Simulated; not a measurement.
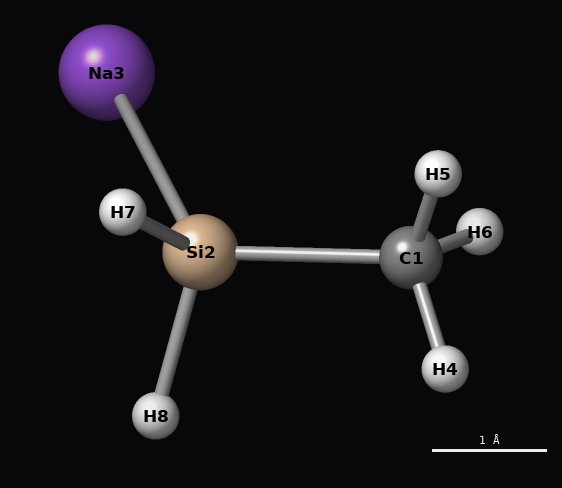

Source: calculation with the program.

Orthographic view with a scale bar. Geometry: moved along internal coordinates away from the minimum.

Reconstruct the coordinates (Å) as seen: x to the right, y up, z towards the viewer, origin at the mean of the atomic positions.

```xyz
8
CH5NaSi
C    1.02  -0.08   0.30
Si  -0.83  -0.04  -0.12
Na  -1.66   1.55  -2.23
H    1.33  -1.07   0.68
H    1.26   0.66   1.07
H    1.63   0.15  -0.58
H   -1.52   0.32   1.17
H   -1.23  -1.48  -0.29
```

Cost: the run behind this (8 atoms in its input) needed 2.7 s (wall time) on 2 threads (processor not recorded). The program was a development build.
